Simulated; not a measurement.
# GaP and GaAs mixed: the bands of Ga₄As₃P

An alloy of GaP and GaAs with 75 % of GaAs (Ga₄As₃P, 16 atoms in one periodic arrangement; its atoms are relaxed, its cell lies between those of the end members). It has the zinc-blende structure. Each dot is a level of the alloy's cell, equal ones taken together; its area is the share that it holds at that wave vector k of the small cell. Calculated with the LDA functional (a plane-wave cutoff of 420 eV and 4 × 4 × 4 k-points). Zero is the highest filled state on the path.

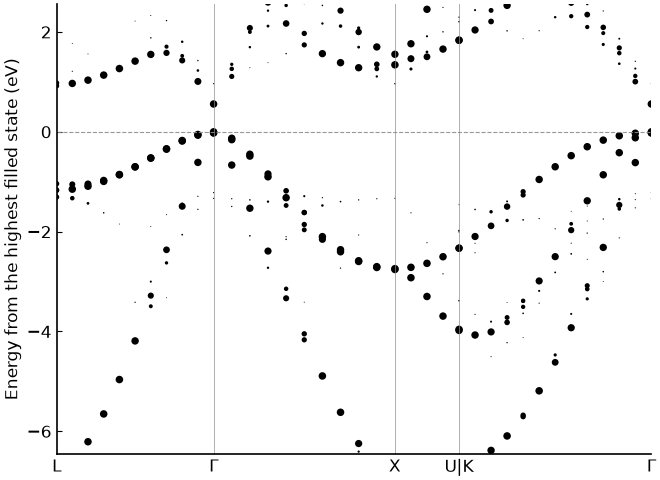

Listed are the band edges at the labelled points, among levels that hold over a fifth of a state. Levels within 0.08 eV are counted together, so the share can exceed one. Of the labelled points, Γ has the lowest empty level, at 0.56 eV.

| point | highest filled level (eV) | small-cell states held | lowest empty level (eV) | small-cell states held  |
| --- | --- | --- | --- | --- |
| L | −1.04 | 0.50 | 0.92 | 0.97 |
| Γ | 0.00 | 2.90 | 0.56 | 0.97 |
| X | −2.74 | 1.96 | 1.34 | 0.98 |
| U | −2.33 | 0.94 | 1.84 | 0.95 |
| K | −2.33 | 0.94 | 1.83 | 0.93 |

One arrangement and one direction of each kind are shown; averaging over many would merge split levels into broadened bands. The functional's gaps are too small as a rule. Spin–orbit coupling is left out.

Run time: 97 s on 4 threads of Arm Neoverse V1, shared host (SCF, states at listed k-points and DOS, LDA, Ga4As3P, 16 atoms, k-mesh 4×4×4, cutoff 420 eV).
